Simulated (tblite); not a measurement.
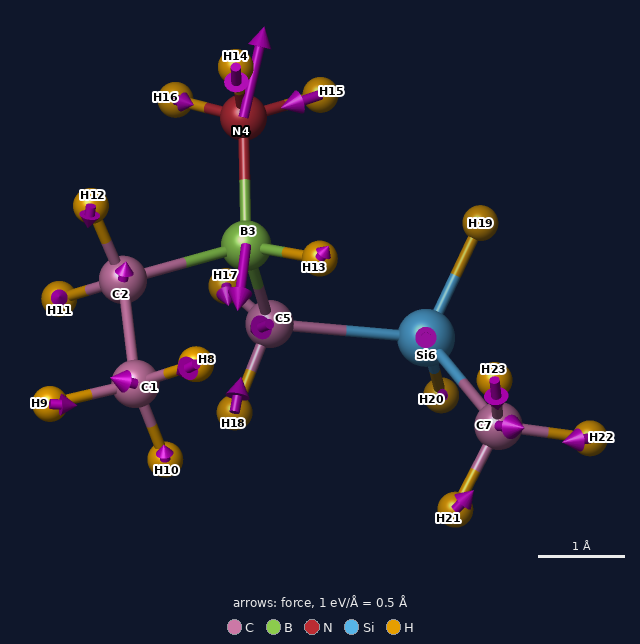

Starting geometry of C₄H₁₆BNSi with the computed forces as purple arrows. The picture is a ball-and-stick view, seen at a tilt.

Method: GFN2-xTB geometry optimisation, gas phase in tblite. 

**What follows when this structure is relaxed?**

It isn't relaxed: the largest force vector, on N4, is 2.18 eV/Å. The final displacements have little in common with the starting forces (cosine between the two patterns 0.07). H10 moves most after the best rigid fit: 1.12 Å. By element the largest moves are H 1.12 Å, C 0.81 Å, N 0.54 Å, B 0.44 Å, Si 0.25 Å. Near-neighbour distances that change, for instance: B3–N4 1.549 → 1.654 Å, N4–H14 1.049 → 1.014 Å, Si6–C7 1.866 → 1.899 Å, C1–H8 1.112 → 1.088 Å. Bond angles that change, for instance: B3–C5–Si6 112.1° → 117.9°, C2–B3–N4 109.0° → 104.2°, C2–B3–H13 108.7° → 113.3°. Among other motions, groups turn about B3–C5 by about 30°. Over 216 geometry steps the energy falls by 0.391 eV. The run took 1.8 s on 1 thread of Arm Neoverse V1 (shared host).
